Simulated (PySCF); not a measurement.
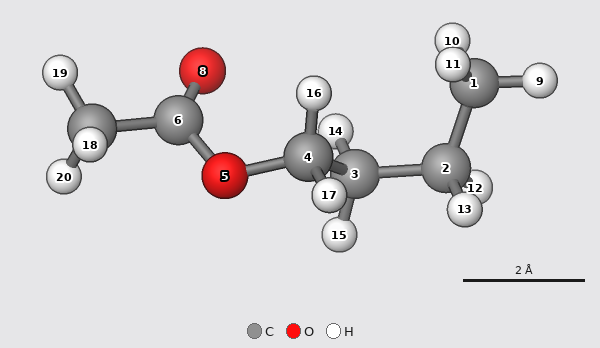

Fig. 1: The structure as given in the input (ball-and-stick view, seen on its broad side; atoms are numbered from 1 in the order of the input). Bond lengths as drawn: C–C 1.51 to 1.53 Å, C–H 1.09 Å and C–O 1.20 to 1.43 Å.

# Run report: C$_{6}$H$_{12}$O$_{2}$, geometry relaxation

The run: geometry relaxation of C$_{6}$H$_{12}$O$_{2}$, SMILES CCCCOC(C)=O. Method and program: PBE0-D3(BJ)/def2-SVP geometry optimisation from a GFN2-xTB Hessian, gas phase (PySCF 2.14.0).

**The input**
```
{"job": {"kind": "geom", "xc": "PBE0", "basis": "def2-SVP", "d3": "d3bj", "grid": 1, "maxiter": 40}, "charge": 0, "multiplicity": 1}
C      2.817729     0.495103     0.352657
C      2.189591    -0.739229    -0.284016
C      0.699873    -0.569639    -0.576229
C     -0.135418    -0.419522     0.693415
O     -1.532491    -0.485207     0.403511
C     -2.119851     0.635461    -0.029267
C     -3.588907     0.630717     0.304979
O     -1.544123     1.518136    -0.607929
H      3.895225     0.370118     0.431273
H      2.617093     1.376693    -0.251284
H      2.423266     0.664833     1.350841
H      2.698908    -0.949722    -1.226786
H      2.334362    -1.602222     0.370056
H      0.544868     0.310870    -1.202917
H      0.335861    -1.443939    -1.121628
H      0.075718     0.536041     1.182024
H      0.052551    -1.244903     1.383802
H     -3.749348     0.178841     1.279102
H     -3.972363     1.645975     0.281876
H     -4.112531     0.036746    -0.441639
```

The first line tells a small driver script what to run in PySCF; the rest is the geometry in Å.

Hardware: 1 CPU thread, shared host.

Launched with:
```bash
OMP_NUM_THREADS=1 python <driver script> task.json out
```

**Output**
```
step      E/eV     max force
  0    -10493.00609   1.2071
  1    -10493.08551   0.6874
  2    -10493.13988   0.2463
  3    -10493.15368   0.9288
  4    -10493.14204   1.1103
  5    -10493.16919   0.6368
  6    -10493.17794   0.2074
  7    -10493.18487   0.3579
  8    -10493.18908   0.4055
  9    -10493.19106   0.1510
 10    -10493.19002   0.3459
 11    -10493.19158   0.1941
 12    -10493.19084   0.3457
 13    -10493.19378   0.2271
 14    -10493.19356   0.1251
 15    -10493.19414   0.0814
 16    -10493.19452   0.1302
 17    -10493.19478   0.1144
 18    -10493.19490   0.0197
```

**Trajectory as extended XYZ (Å, eV, eV/Å), 11 of the 19 frames kept, from step=0 to step=18**
```
20
Properties=species:S:1:pos:R:3:forces:R:3 step=0 energy=-10493.00609
C     2.8177    0.4951    0.3527   -0.1350  -0.6230  -0.2630
C     2.1896   -0.7392   -0.2840   -0.3730   0.5900   0.0310
C     0.6999   -0.5696   -0.5762    0.3440  -0.1290   0.6460
C    -0.1354   -0.4195    0.6934   -0.0270  -0.0660  -1.2050
O    -1.5325   -0.4852    0.4035    0.0340  -0.0020   0.6410
C    -2.1199    0.6355   -0.0293   -0.2960   0.0580  -0.0900
C    -3.5889    0.6307    0.3050    0.4890   0.0260  -0.2530
O    -1.5441    1.5181   -0.6079    0.0660   0.1300   0.2190
H     3.8952    0.3701    0.4313    0.4500   0.0460   0.1030
H     2.6171    1.3767   -0.2513   -0.0550   0.4370  -0.2180
H     2.4233    0.6648    1.3508   -0.1150   0.1740   0.4580
H     2.6989   -0.9497   -1.2268    0.1880  -0.1700  -0.2520
H     2.3344   -1.6022    0.3701    0.1300  -0.3750   0.1460
H     0.5449    0.3109   -1.2029   -0.1290   0.1890  -0.1900
H     0.3359   -1.4439   -1.1216   -0.1780  -0.2240  -0.1660
H     0.0757    0.5360    1.1820    0.0500   0.1750   0.1850
H     0.0526   -1.2449    1.3838    0.0570  -0.1480   0.2010
H    -3.7493    0.1788    1.2791   -0.0950  -0.1940   0.3400
H    -3.9724    1.6460    0.2819   -0.1250   0.3570  -0.0730
H    -4.1125    0.0367   -0.4416   -0.2810  -0.2500  -0.2590
20
Properties=species:S:1:pos:R:3:forces:R:3 step=2 energy=-10493.13988
C     2.8401    0.4532    0.3456    0.0750   0.0220  -0.0740
C     2.1696   -0.7366   -0.3311   -0.0160   0.0640   0.0390
C     0.6754   -0.5536   -0.5912    0.0250  -0.0360   0.1200
C    -0.1001   -0.3664    0.7021   -0.0850   0.0250  -0.1520
O    -1.5207   -0.4178    0.5497    0.1060  -0.0780   0.1220
C    -2.1247    0.6831    0.0896   -0.1900   0.1350  -0.0550
C    -3.6249    0.5862    0.2515    0.1020   0.0110  -0.1730
O    -1.5302    1.6220   -0.3742   -0.1030  -0.0050   0.1130
H     3.9107    0.2548    0.5292   -0.1170   0.0470  -0.0390
H     2.7653    1.3622   -0.2797    0.0000  -0.1020   0.0990
H     2.3783    0.6807    1.3192    0.0670   0.0250  -0.0050
H     2.6732   -0.9373   -1.2891    0.0130  -0.0360  -0.0440
H     2.3208   -1.6402    0.2858    0.0060  -0.0240  -0.0070
H     0.5045    0.3177   -1.2404   -0.0340   0.0280  -0.0210
H     0.2808   -1.4378   -1.1166   -0.0330  -0.0230  -0.0040
H     0.1598    0.5965    1.1674   -0.0060  -0.0030   0.0150
H     0.1325   -1.1771    1.4088   -0.0050   0.0080   0.0080
H    -3.8622    0.2166    1.2613   -0.0210  -0.0050  -0.1130
H    -4.0842    1.5744    0.0865    0.1300  -0.1920  -0.0140
H    -4.0339   -0.1355   -0.4825    0.0860   0.1380   0.1850
20
Properties=species:S:1:pos:R:3:forces:R:3 step=4 energy=-10493.14204
C     2.8493    0.4402    0.3221   -0.0840   0.1280   0.1040
C     2.1498   -0.7374   -0.3477    0.0700  -0.2450   0.0280
C     0.6412   -0.5674   -0.5370   -0.1180   0.0070  -0.1430
C    -0.0770   -0.3248    0.7785   -0.0610  -0.0020   0.2840
O    -1.5059   -0.3698    0.7052   -0.0380   0.2020  -0.3070
C    -2.1159    0.6866    0.1295   -0.4150  -0.9090   0.4840
C    -3.6178    0.5689    0.1746    0.0660  -0.4500   0.3550
O    -1.5269    1.6058   -0.3496    0.4870   0.7580  -0.3520
H     3.9409    0.3046    0.3324    0.0130  -0.0170  -0.0370
H     2.6332    1.3863   -0.2036    0.0290  -0.0540  -0.0110
H     2.5401    0.5847    1.3753    0.0090  -0.0940  -0.1860
H     2.6079   -0.9236   -1.3387   -0.0810   0.0710   0.1390
H     2.3456   -1.6614    0.2386   -0.0600   0.1770  -0.0910
H     0.4356    0.2792   -1.2190    0.0380  -0.1160   0.1220
H     0.2175   -1.4733   -1.0148    0.0790   0.1280   0.1050
H     0.2193    0.6481    1.2099   -0.0440  -0.0870  -0.0880
H     0.1775   -1.1146    1.5078   -0.0050   0.0960  -0.0980
H    -3.9575    0.0590    1.0981    0.1440   0.1720  -0.2760
H    -4.0360    1.5720    0.1099   -0.1530   0.2360  -0.0150
H    -3.9910   -0.0178   -0.6797    0.1230  -0.0010  -0.0180
20
Properties=species:S:1:pos:R:3:forces:R:3 step=5 energy=-10493.16919
C     2.8439    0.4588    0.3109   -0.0530  -0.0200   0.0400
C     2.1587   -0.7423   -0.3273    0.0130  -0.0350  -0.0280
C     0.6578   -0.5750   -0.5545   -0.0140   0.0140  -0.0810
C    -0.1035   -0.3668    0.7376    0.0750  -0.0020   0.1200
O    -1.5177   -0.4021    0.5855   -0.0800   0.0550  -0.0380
C    -2.1124    0.7158    0.1463    0.1990   0.3770  -0.1790
C    -3.6099    0.5800    0.1993   -0.0230   0.1400  -0.1710
O    -1.5063    1.6933   -0.2306   -0.3250  -0.4820   0.2600
H     3.9303    0.3119    0.3736    0.0800  -0.0280  -0.0140
H     2.6649    1.3754   -0.2685   -0.0180   0.0680  -0.0710
H     2.4886    0.6509    1.3350   -0.0180  -0.0240   0.0080
H     2.6361   -0.9589   -1.2983   -0.0260   0.0170   0.0240
H     2.3344   -1.6398    0.2938   -0.0030   0.0100  -0.0040
H     0.4654    0.2841   -1.2183    0.0140  -0.0200   0.0080
H     0.2558   -1.4703   -1.0587    0.0050   0.0090   0.0170
H     0.1711    0.5929    1.2003    0.0190   0.0190  -0.0050
H     0.1205   -1.1763    1.4487    0.0070   0.0020   0.0120
H    -3.9156    0.1496    1.1619   -0.0140  -0.0190   0.0040
H    -4.0752    1.5659    0.0513    0.0820  -0.1260   0.0120
H    -3.9571   -0.1021   -0.5963    0.0800   0.0450   0.0880
20
Properties=species:S:1:pos:R:3:forces:R:3 step=7 energy=-10493.18487
C     2.8511    0.4423    0.2782    0.1060   0.0960   0.0240
C     2.1350   -0.7455   -0.3502    0.0070  -0.0570  -0.0210
C     0.6265   -0.5677   -0.5088    0.0100   0.0060  -0.0220
C    -0.0877   -0.3314    0.8082    0.0270   0.0040   0.0420
O    -1.5059   -0.3780    0.6732   -0.0380   0.0560  -0.0490
C    -2.1025    0.7296    0.2093    0.1790   0.2020  -0.0790
C    -3.5912    0.5538    0.1325   -0.1110  -0.0410   0.0210
O    -1.5012    1.7285   -0.1050   -0.1900  -0.2750   0.1280
H     3.9465    0.2906    0.2870   -0.1770   0.0200  -0.0080
H     2.6467    1.3745   -0.2806    0.0210  -0.1090   0.0760
H     2.5393    0.6080    1.3248    0.0370   0.0020  -0.1140
H     2.5658   -0.9446   -1.3467   -0.0210   0.0030   0.0380
H     2.3357   -1.6547    0.2473   -0.0150   0.0360  -0.0220
H     0.4151    0.2832   -1.1778    0.0060  -0.0150   0.0140
H     0.1920   -1.4653   -0.9809    0.0210   0.0110   0.0120
H     0.1931    0.6423    1.2378    0.0020  -0.0130  -0.0090
H     0.1554   -1.1234    1.5328   -0.0030   0.0010  -0.0070
H    -3.9701    0.0561    1.0413    0.0510   0.0850  -0.1350
H    -4.0625    1.5358   -0.0036    0.0070  -0.0640   0.0210
H    -3.8511   -0.0889   -0.7270    0.0810   0.0530   0.0890
20
Properties=species:S:1:pos:R:3:forces:R:3 step=9 energy=-10493.19106
C     2.8379    0.4576    0.2460   -0.0190   0.0140   0.0240
C     2.1214   -0.7437   -0.3532    0.0130  -0.0170   0.0230
C     0.6128   -0.5765   -0.4879   -0.0410   0.0240  -0.0040
C    -0.0892   -0.3564    0.8383   -0.0420   0.0280   0.0170
O    -1.5094   -0.3807    0.6957    0.0720   0.0080  -0.0250
C    -2.0890    0.7469    0.2595    0.0900   0.0770  -0.0540
C    -3.5652    0.5612    0.0957   -0.0220   0.1250   0.0250
O    -1.4834    1.7595    0.0210    0.0080  -0.0330   0.0490
H     3.9282    0.3140    0.2401    0.0240   0.0030  -0.0070
H     2.6157    1.3753   -0.3219    0.0070   0.0050   0.0060
H     2.5406    0.6372    1.2913    0.0110   0.0130  -0.0180
H     2.5352   -0.9505   -1.3525    0.0160  -0.0200  -0.0370
H     2.3363   -1.6437    0.2504    0.0090   0.0000   0.0050
H     0.3869    0.2780   -1.1475    0.0030  -0.0100   0.0080
H     0.1797   -1.4731   -0.9598   -0.0090  -0.0200  -0.0190
H     0.2069    0.6045    1.2860   -0.0160  -0.0190  -0.0040
H     0.1423   -1.1675    1.5444   -0.0030  -0.0010   0.0060
H    -3.9797    0.0781    0.9863   -0.1030  -0.0610   0.0920
H    -4.0479    1.5295   -0.0841    0.0390  -0.0350   0.0100
H    -3.7502   -0.1045   -0.7559   -0.0370  -0.0830  -0.0970
20
Properties=species:S:1:pos:R:3:forces:R:3 step=11 energy=-10493.19158
C     2.8508    0.4651    0.2270   -0.0300  -0.0310  -0.0160
C     2.1231   -0.7459   -0.3420    0.0110   0.0350  -0.0120
C     0.6144   -0.5725   -0.4800    0.0060  -0.0040  -0.0160
C    -0.0964   -0.3635    0.8429    0.0050  -0.0190   0.0150
O    -1.5126   -0.3875    0.6875   -0.0130  -0.0330   0.0020
C    -2.0947    0.7453    0.2700    0.0330  -0.1170   0.0060
C    -3.5700    0.5596    0.0946   -0.0320  -0.0820   0.1730
O    -1.4912    1.7611    0.0497    0.0600   0.1090   0.0160
H     3.9386    0.3079    0.2326    0.0460  -0.0090   0.0020
H     2.6479    1.3691   -0.3671   -0.0170   0.0240  -0.0340
H     2.5488    0.6824    1.2620   -0.0070   0.0030   0.0420
H     2.5342   -0.9816   -1.3373    0.0050   0.0000  -0.0020
H     2.3329   -1.6321    0.2822    0.0090  -0.0200   0.0220
H     0.3943    0.2881   -1.1324   -0.0030   0.0090  -0.0150
H     0.1814   -1.4636   -0.9634   -0.0060  -0.0070  -0.0030
H     0.1946    0.5916    1.3028    0.0110   0.0240   0.0100
H     0.1295   -1.1819    1.5426    0.0030   0.0040   0.0040
H    -4.0077    0.0353    0.9583    0.0520   0.0620  -0.0550
H    -4.0377    1.5345   -0.0505   -0.1110   0.1280  -0.0150
H    -3.7502   -0.0660   -0.7877   -0.0210  -0.0770  -0.1230
20
Properties=species:S:1:pos:R:3:forces:R:3 step=13 energy=-10493.19378
C     2.8417    0.4725    0.2272    0.0070   0.0090   0.0000
C     2.1268   -0.7458   -0.3397   -0.0040  -0.0100   0.0060
C     0.6172   -0.5856   -0.4843   -0.0100   0.0120  -0.0050
C    -0.0989   -0.3764    0.8363    0.0100   0.0030   0.0030
O    -1.5150   -0.3948    0.6730    0.0110   0.0580  -0.0100
C    -2.0905    0.7500    0.2762    0.1170   0.1150  -0.0420
C    -3.5677    0.5700    0.0962    0.0000   0.0030   0.0000
O    -1.4813    1.7709    0.0767   -0.0990  -0.1920   0.0700
H     3.9327    0.3312    0.2209    0.0110  -0.0020   0.0000
H     2.6185    1.3756   -0.3630   -0.0040   0.0040  -0.0060
H     2.5488    0.6809    1.2675   -0.0090   0.0070   0.0110
H     2.5436   -0.9802   -1.3323    0.0090  -0.0080  -0.0200
H     2.3422   -1.6289    0.2884    0.0040   0.0010   0.0030
H     0.3932    0.2716   -1.1414    0.0000  -0.0100   0.0060
H     0.1919   -1.4818   -0.9657    0.0010  -0.0020  -0.0040
H     0.1940    0.5779    1.2984   -0.0020  -0.0010   0.0000
H     0.1212   -1.1963    1.5360    0.0040  -0.0030   0.0060
H    -4.0074    0.0671    0.9682    0.0060   0.0030   0.0100
H    -4.0385    1.5435   -0.0710   -0.0270   0.0370   0.0000
H    -3.7424   -0.0763   -0.7759   -0.0250  -0.0240  -0.0280
20
Properties=species:S:1:pos:R:3:forces:R:3 step=14 energy=-10493.19356
C     2.8450    0.4703    0.2270   -0.0220  -0.0180   0.0060
C     2.1259   -0.7456   -0.3414   -0.0030   0.0120  -0.0070
C     0.6160   -0.5804   -0.4821    0.0010   0.0050   0.0040
C    -0.0964   -0.3731    0.8412   -0.0080   0.0100  -0.0050
O    -1.5138   -0.3917    0.6837    0.0100  -0.0510   0.0070
C    -2.0907    0.7462    0.2742   -0.0630  -0.0650  -0.0190
C    -3.5702    0.5676    0.0940    0.0170  -0.0280   0.0150
O    -1.4824    1.7612    0.0640    0.0530   0.1130   0.0090
H     3.9348    0.3249    0.2228    0.0320  -0.0030  -0.0010
H     2.6254    1.3734   -0.3632   -0.0050   0.0230  -0.0180
H     2.5502    0.6797    1.2666   -0.0050   0.0040   0.0090
H     2.5402   -0.9791   -1.3359    0.0010  -0.0030   0.0000
H     2.3402   -1.6300    0.2847    0.0050  -0.0090   0.0070
H     0.3929    0.2788   -1.1360    0.0000   0.0010  -0.0020
H     0.1876   -1.4737   -0.9654   -0.0040  -0.0090  -0.0020
H     0.1973    0.5807    1.3038    0.0010   0.0010   0.0000
H     0.1266   -1.1937    1.5391   -0.0020   0.0000   0.0050
H    -4.0099    0.0623    0.9653    0.0120   0.0060  -0.0120
H    -4.0416    1.5425   -0.0688   -0.0030   0.0170   0.0010
H    -3.7470   -0.0750   -0.7818   -0.0150  -0.0050   0.0020
20
Properties=species:S:1:pos:R:3:forces:R:3 step=16 energy=-10493.19452
C     2.8393    0.4808    0.2207    0.0000   0.0000  -0.0100
C     2.1299   -0.7461   -0.3358   -0.0030  -0.0050   0.0030
C     0.6195   -0.5923   -0.4838   -0.0020  -0.0010  -0.0030
C    -0.1011   -0.3876    0.8353    0.0060  -0.0010  -0.0030
O    -1.5166   -0.4018    0.6652    0.0010   0.0400  -0.0050
C    -2.0890    0.7490    0.2813    0.0580   0.0550  -0.0240
C    -3.5676    0.5766    0.0952    0.0080  -0.0070  -0.0140
O    -1.4774    1.7703    0.0986   -0.0590  -0.1090   0.0400
H     3.9308    0.3420    0.2212    0.0090   0.0000   0.0020
H     2.6165    1.3762   -0.3814   -0.0020   0.0010  -0.0040
H     2.5402    0.7013    1.2568   -0.0070   0.0030   0.0100
H     2.5493   -0.9889   -1.3259    0.0020  -0.0010  -0.0020
H     2.3480   -1.6225    0.3013    0.0000   0.0060  -0.0020
H     0.3939    0.2647   -1.1404    0.0000  -0.0060   0.0030
H     0.1990   -1.4895   -0.9678    0.0030   0.0050   0.0020
H     0.1918    0.5637    1.3034   -0.0010   0.0000   0.0000
H     0.1141   -1.2116    1.5319    0.0030   0.0000   0.0020
H    -4.0120    0.0708    0.9633    0.0110   0.0030   0.0060
H    -4.0334    1.5543   -0.0655   -0.0140   0.0170   0.0000
H    -3.7451   -0.0641   -0.7818   -0.0130  -0.0010  -0.0010
20
Properties=species:S:1:pos:R:3:forces:R:3 step=18 energy=-10493.19490
C     2.8361    0.4889    0.2176    0.0020   0.0050  -0.0030
C     2.1348   -0.7463   -0.3310   -0.0010  -0.0040   0.0020
C     0.6244   -0.5999   -0.4878   -0.0010  -0.0020  -0.0010
C    -0.1036   -0.3988    0.8278    0.0020  -0.0010   0.0000
O    -1.5183   -0.4098    0.6501   -0.0020   0.0040  -0.0020
C    -2.0884    0.7464    0.2811    0.0050   0.0050  -0.0040
C    -3.5688    0.5838    0.0987   -0.0070   0.0120  -0.0140
O    -1.4749    1.7678    0.1138   -0.0030  -0.0070   0.0040
H     3.9278    0.3509    0.2356   -0.0030   0.0030   0.0000
H     2.6205    1.3753   -0.4006    0.0010  -0.0030   0.0020
H     2.5216    0.7242    1.2463    0.0010   0.0000  -0.0020
H     2.5609   -0.9970   -1.3164    0.0000   0.0010   0.0010
H     2.3530   -1.6156    0.3156   -0.0010   0.0030  -0.0010
H     0.3984    0.2560   -1.1455    0.0000  -0.0010   0.0010
H     0.2108   -1.4989   -0.9744    0.0020   0.0030   0.0020
H     0.1879    0.5505    1.3007    0.0000   0.0000   0.0000
H     0.1070   -1.2254    1.5227    0.0010   0.0010   0.0000
H    -4.0095    0.0786    0.9688   -0.0030  -0.0070   0.0130
H    -4.0297    1.5665   -0.0522    0.0050  -0.0130  -0.0010
H    -3.7600   -0.0520   -0.7790    0.0020   0.0020   0.0030
```

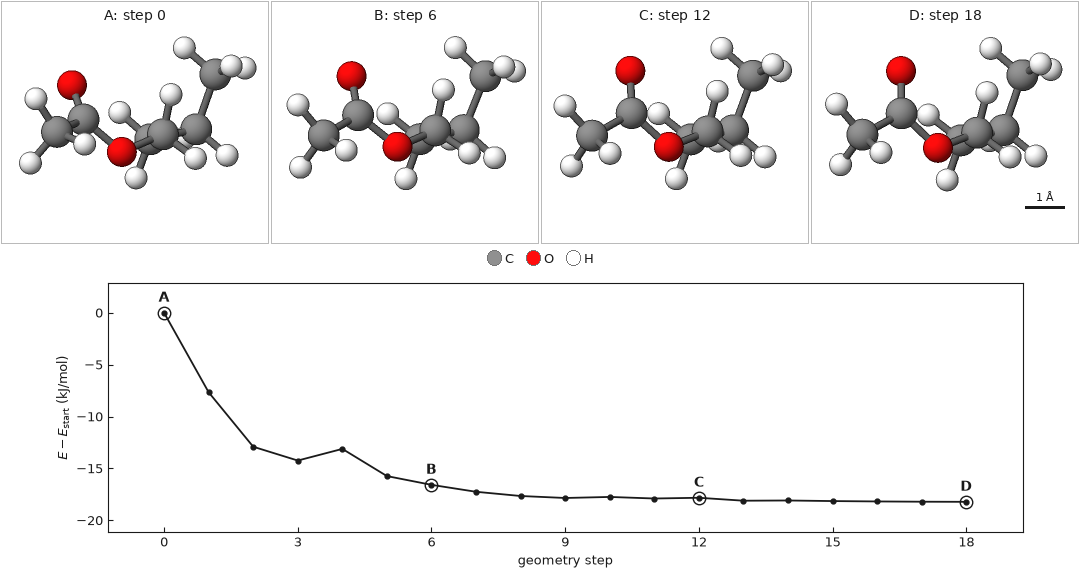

Fig. 2: Frames of the relaxation (ball-and-stick view, seen at a tilt) above the curves, on which the letters mark them (steps are counted from 0).

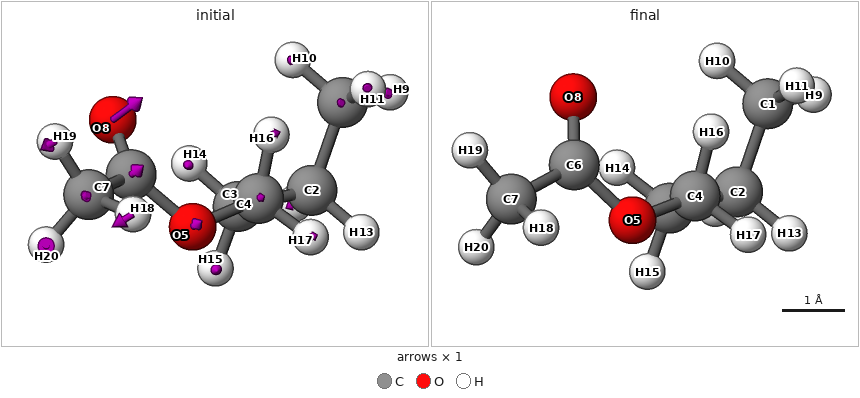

Fig. 3: Before (left) and after (right) the relaxation, at one scale (ball-and-stick view, seen at a tilt). The pink arrows give the displacements, at true length. O8 moves most after the best rigid fit: 0.78 Å. By element the largest moves are O 0.78 Å, H 0.50 Å, C 0.33 Å. Among the contacts that change: C1–H10 1.087 → 1.102 Å, C2–H13 1.093 → 1.105 Å, C3–C4 1.527 → 1.517 Å, C6–C7 1.507 → 1.500 Å. Among the angles that change: H12–C2–H13 107.6° → 105.5°. After 18 geometry steps the energy has fallen by 18.2 kJ/mol. Largest force component: 1.2 eV/Å at the start, 0.014 eV/Å at the end. (Atoms are counted from 1 in the order of the input.)

**Results in brief**

- outcome: converged
- total energy: −385.617803 hartree
- wall time: 3.7 min
- peak memory: 0.69 GiB

Hardware used: one thread of Arm Neoverse V2. The machine was shared with other jobs.
